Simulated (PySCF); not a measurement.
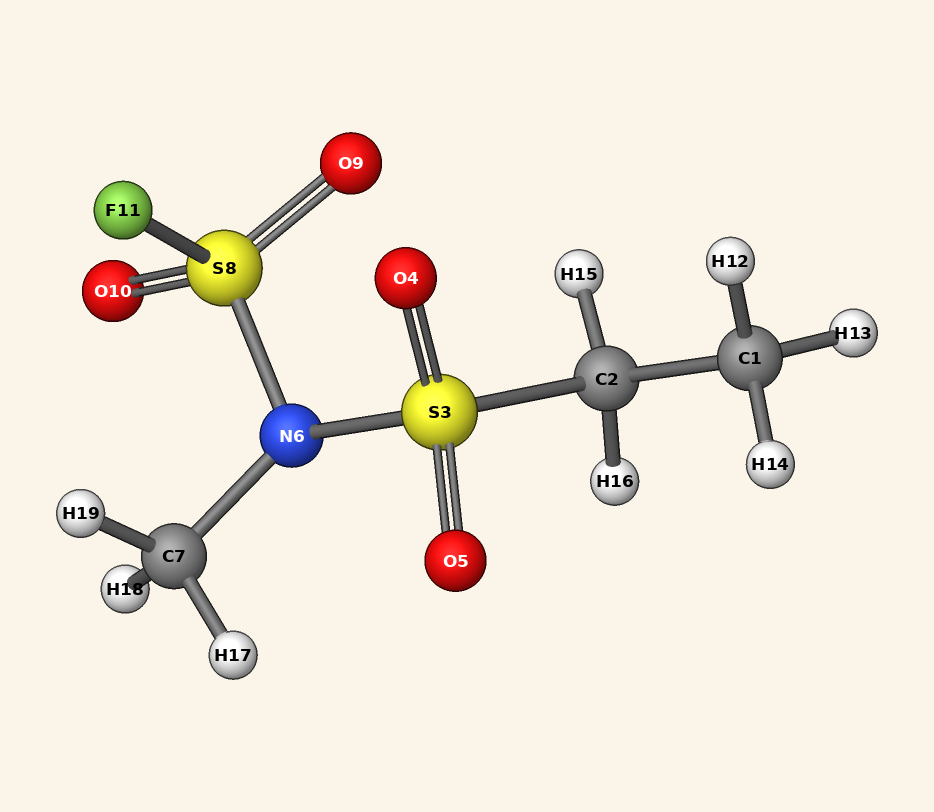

The questions are on isotropic NMR shieldings of the O atoms. Computed geometry: GFN2-xTB optimisation. No frequency run is at hand to confirm it as a minimum. Level of theory: GIAO PBE0/pcSseg-1 NMR shielding, non-relativistic, gas phase (PySCF 2.14.0).

Which O atom is the most shielded (lowest chemical shift)?

Answer. O5 (125.3 ppm).

Which O atom is the least shielded (highest chemical shift)?

Answer. O9 (100.8 ppm).

How wide is the range of O shifts?

Answer. 24.5 ppm.

Give the isotropic NMR shieldings of the O atoms atom by atom.

```
atom  σ (ppm)
  O4    107.8
  O5    125.3
  O9    100.8
 O10    101.0
```

Cost: the PBE0/pcSseg-1 NMR shielding run behind this (19 atoms in its input) took 56 s (wall time) on one thread of Arm Neoverse V1, with a peak memory of 1.1 GiB. The host was shared with other jobs.
